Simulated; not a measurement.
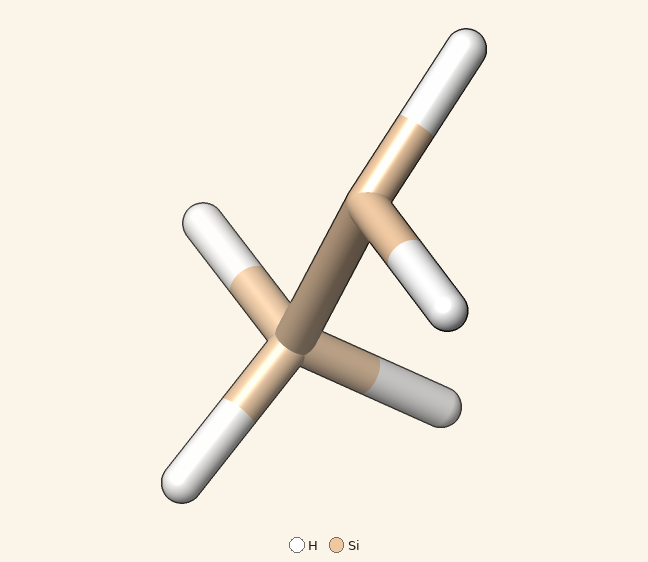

State: neutral, doublet. The computed structure is the end point of a PBE0-D4/def2-TZVP optimisation. Properties computed with UKS PBE0-D4/def2-TZVP.

Computed properties:

The species is Si2H5.
- dipole moment: 0.04 D
- ⟨S²⟩ of the determinant: 0.755
- dispersion correction: −10.0 kJ/mol

Cost: the PBE0-D4/def2-TZVP run behind this (7 atoms in its input) took 30 s of wall time on 2 threads of Arm Neoverse V1. The host was shared, and the program was a development build.
